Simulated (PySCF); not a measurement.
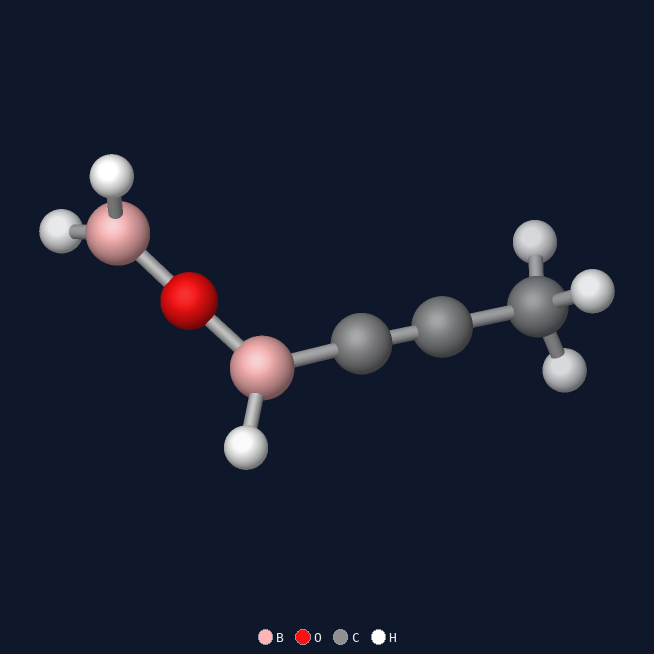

A ball-and-stick model of a molecule.

The geometry was computed by an optimisation with PBE0-D3(BJ)/def2-SVP. No frequency run is at hand to confirm it as a minimum.

> Give the formula.

C₃H₆B₂O, 12 atoms: 3 carbon, 6 hydrogen, 2 boron and 1 oxygen.

> How many bonds of each kind are drawn?

3 B–H, 3 C–H, 2 B–O, 2 C–C, 1 C–B.

> Give the symmetry (Schoenflies symbol).

C1.

> Name functional groups in it.

Among them: alkyne, B–H bond.

More results for the same structure follow; atom numbers are the same in all pictures, views and colours differ.

**Shape**

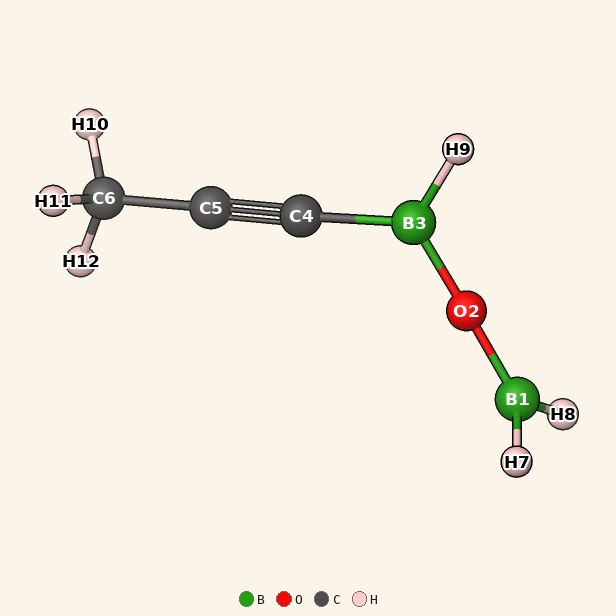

Numbered structure. No frequency run is at hand to confirm it as a minimum.

Give the bond lengths.

```csv
bond,length (Å),order
B1–O2,1.331,single
B1–H7,1.211,single
B1–H8,1.211,single
O2–B3,1.342,single
B3–C4,1.523,single
B3–H9,1.210,single
C4–C5,1.220,triple
C5–C6,1.450,single
C6–H10,1.101,single
C6–H11,1.102,single
C6–H12,1.101,single
```

**NMR shielding**

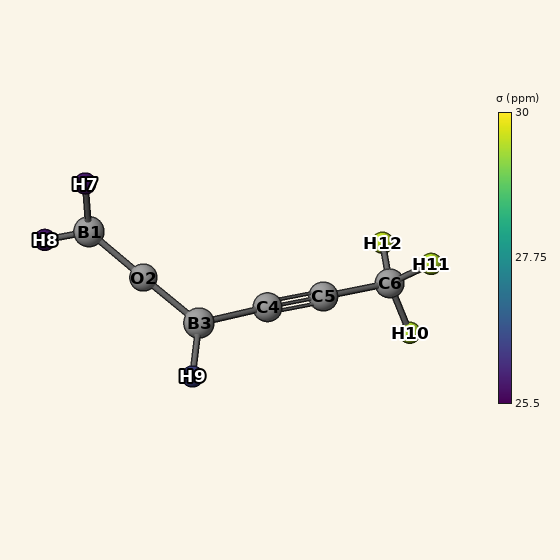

Atoms are coloured by their isotropic NMR shieldings (H only, the others grey). No frequency run is at hand to confirm it as a minimum. Method: GIAO PBE0/def2-SVP NMR shielding, non-relativistic, gas phase (PySCF 2.14.0).

List the isotropic NMR shieldings of the H atoms.

| atom | σ (ppm) |
| --- | --- |
| H7 | 25.82 |
| H8 | 25.83 |
| H9 | 26.41 |
| H10 | 29.48 |
| H11 | 29.50 |
| H12 | 29.56 |

**Levels of theory compared**

No frequency run is at hand to confirm it as a minimum. Program: PySCF 2.14.0.

Tabulate dipole (D) at these levels: B3LYP/6-31G*; HF/pcJ-1; PBE0/6-311+G(2d,p); PBE0/6-31G*; PBE0/IGLO-III; PBE0/aug-cc-pVDZ; PBE0/cc-pVDZ; PBE0/cc-pVTZ; PBE0/def2-SVP; PBE0/def2-TZVP; PBE0/pcSseg-0.

```
             level  dipole (D)
      B3LYP/6-31G*        2.05
          HF/pcJ-1        1.82
PBE0/6-311+G(2d,p)        2.04
       PBE0/6-31G*        2.07
     PBE0/IGLO-III        2.04
  PBE0/aug-cc-pVDZ        2.05
      PBE0/cc-pVDZ        2.07
      PBE0/cc-pVTZ        2.07
     PBE0/def2-SVP        2.08
    PBE0/def2-TZVP        2.04
     PBE0/pcSseg-0        2.11
```

The run warned: near a triplet instability: FC and SD terms are unreliable.

**Spin–spin coupling**

No frequency run is at hand to confirm it as a minimum. Method: B3LYP/6-31G* indirect spin-spin coupling, non-relativistic, gas phase (PySCF 2.14.0). Isotopes: 11B, 13C, 1H, 17O.

Give the spin–spin coupling constants of these pairs, with the number of bonds between them: B1/O2, B1/H8, B1/H7, O2/B3, B3/C4, B3/H9, B1/B3, B3/C5, B1/H9, B1/C4, B3/H7, B3/C6, B3/H8.

```
  pair  bonds apart  J (Hz)
B1, O2            1   −32.4
B1, H8            1   165.7
B1, H7            1   166.1
O2, B3            1   −36.7
B3, C4            1   130.1
B3, H9            1   167.4
B1, B3            2     2.9
B3, C5            2    24.7
B1, H9            3     2.3
B1, C4            3     1.5
B3, H7            3     2.1
B3, C6            3     0.8
B3, H8            3     2.0
```

Time and hardware: 12 timed runs behind this (inputs of 12 atoms) took 4.4 to 28 s of wall time each (median 17 s), on one thread of Arm Neoverse V1. Among them: PBE0/pcSseg-0 NMR shielding, 4.4 s; PBE0/def2-SVP NMR shielding, 7.7 s; B3LYP/6-31G* indirect spin-spin coupling, 8.2 s; HF/pcJ-1 indirect spin-spin coupling, 20 s; PBE0/IGLO-III NMR shielding, 26 s; PBE0-D3(BJ)/def2-SVP geometry optimisation, 28 s. The times give a sense of scale, and aren't a controlled comparison. The hosts were shared, so the times are rough.
